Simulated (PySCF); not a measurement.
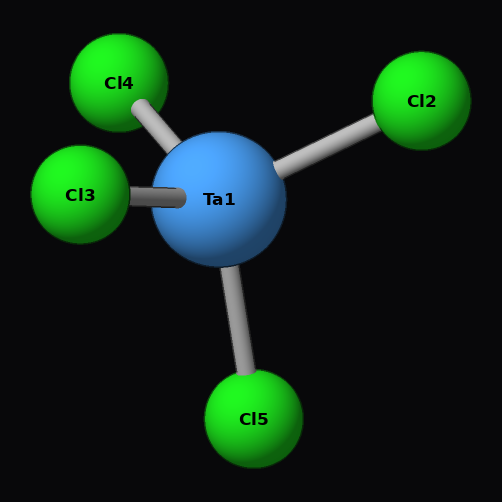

The questions are on atomic polar tensor charges. Charge +1, singlet. The computed structure is the end point of a PBE/def2-SVP with core potentials optimisation. Method: RKS-based PBE, Ta def2-SVP with ECP60, Cl def2-SVP; scalar-relativistic core potentials; density fitting (PySCF 2.14.0).

List the atomic polar tensor charges.

```json
{"atom": "Ta1", "value (e)": "1.92"}
{"atom": "Cl2", "value (e)": "−0.23"}
{"atom": "Cl3", "value (e)": "−0.23"}
{"atom": "Cl4", "value (e)": "−0.23"}
{"atom": "Cl5", "value (e)": "−0.23"}
```

The search tried a few shapes and spins; others may lie lower.

Run time: the PySCF run behind this (5 atoms in its input) took 13 s of wall time on 4 threads (processor not recorded).
